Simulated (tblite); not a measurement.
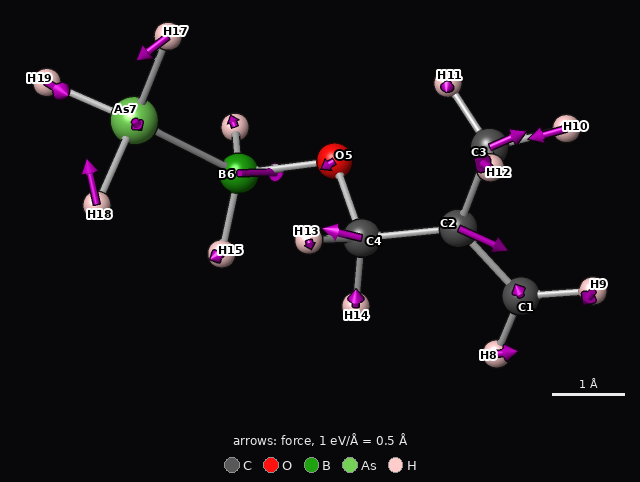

Starting geometry of C4H12AsBO with the computed forces as purple arrows. Style: ball-and-stick. Shown from a free direction.

Method: GFN2-xTB geometry optimisation, gas phase in tblite. 

> Is this structure relaxed? If not, where do the atoms go?

It isn't relaxed: the largest force vector, on the B atom, is 2.00 eV/Å. The final displacements follow the starting forces only in part (cosine between the two patterns 0.31). The energy falls by 48.4 kcal/mol in 203 geometry steps. The atom that moves furthest after the best rigid fit is an H atom (2.42 Å). By element the largest moves are H 2.42 Å, As 1.45 Å, B 1.06 Å, O 0.82 Å, C 0.77 Å. Among the contacts that change: As–B 2.044 → 3.776 Å, As–O 2.948 → 2.807 Å, B–O 1.461 → 1.322 Å, As–H 1.583 → 1.487 Å. Bonds break: As–B (2.04 → 3.78 Å). Among the angles between lasting bonds that change: H–As–H 110.6° → 89.2°, H–As–H 107.4° → 89.3°, H–As–H 106.5° → 90.2°. Among other motions, groups turn about C–O by about 80°, C–C by about 35°.

Time and hardware: the GFN2-xTB geometry optimisation behind this (19 atoms in its input) took 2.9 s of wall time on one thread of Intel Xeon at 2.7 GHz, with a peak memory of 0.18 GiB. The host was shared with other jobs.
